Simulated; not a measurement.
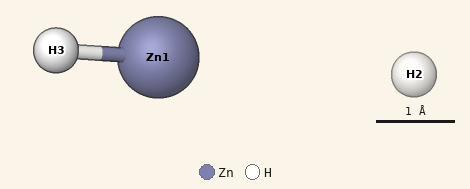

The structure (ball-and-stick view, seen at a tilt; atoms are numbered from 1 in the order of the input). Sticks mark near contacts. Bond lengths as drawn: H–Zn 1.50 Å.

**ZnH2: single-point calculation**

- system: ZnH2
- method: B3LYP/STO-3G, UKS

A bond length was changed on purpose from its optimised value.

## Input
```yaml
crystal:
  periodic: [false, false, false]
  atoms:
    - {symbol: Zn, position_ang: [0.027706, 0.033811, -2.248599]}
    - {symbol: H, position_ang: [-0.018120, -0.022340, 1.498900]}
    - {symbol: H, position_ang: [0.045416, 0.055911, -3.747339]}
basis:
  gaussian: {orbitals: STO-3G}
magnetization: {spin_polarized: true}
hamiltonian: {xc: {name: B3LYP}}
accuracy: high
```

Hardware: 1 thread of Arm Neoverse V1, 24 GiB of memory available, shared host.

Launched with:
```bash
dft run molecule.yaml --threads 1 --pin off --max-ram 2610MiB --events-out events.jsonl --progress --plain --runs-dir runs
```

## What the program printed
```
Functional definition: B3LYP
  name "B3LYP"
  parameter a0 = 0.2
  parameter ax = 0.72
  parameter ac = 0.81
  exchange = (1 - a0 - ax)*slater_x + ax*b88_x + a0*exact_x
  correlation = (1 - ac)*vwn_rpa_c + ac*lyp_c
236 factors; integrals over basis functions are off by at most 2.7e-9 eV
mean field evaluation 1: about -47468.0221 eV, gradient 6.7e1 eV
mean field evaluation 2: about -47807.8854 eV, gradient 4.8e1 eV
mean field evaluation 4: about -47845.7737 eV, gradient 3.9e1 eV
mean field evaluation 8: about -47845.7803 eV, gradient 3.9e1 eV
mean field evaluation 16: about -47877.8229 eV, gradient 2.5e-1 eV
mean field evaluation 32: about -47882.5332 eV, gradient 1.6e-1 eV
mean field evaluation 64: about -47882.5342 eV, gradient 2.9e-6 eV
mean field evaluation 96: about -47882.5315 eV, gradient 1.4e-1 eV
mean field evaluation 128: about -47880.0648 eV, gradient 1.4e1 eV
mean field evaluation 160: about -47881.7804 eV, gradient 3.0e-2 eV
mean field evaluation 192: about -47881.6415 eV, gradient 4.8e-1 eV
mean field evaluation 224: about -47882.5342 eV, gradient 1.2e-3 eV
mean field evaluation 256: about -47882.2804 eV, gradient 3.7e0 eV
mean field evaluation 288: about -47881.7359 eV, gradient 4.3e-1 eV
mean field -47882.53420313 eV, -1759.6506760178 hartree, gradient 2.6e-8 eV, S^2 1.869607; 9 other end points of the search recorded, 0 dependent functions left out
reference -47882.53423072 eV, -1759.6506770316 hartree; 16, 16 occupied and 4, 4 virtual orbitals, 236 factors
Total energy: -47882.53423072 eV, -1759.6506770316 hartree
```

## Key numbers

| quantity | value |
| --- | --- |
| outcome | converged |
| total energy | −1759.650677 hartree |
| basis functions | 20 |
| ⟨S²⟩ | 1.870 |
| SCF solution under orbital rotations | stable |
| wall time | 80 s |
| peak memory | 0.12 GiB |

⟨S²⟩ is 1.87 against 0.00 for a pure state: the solution is spin-contaminated.
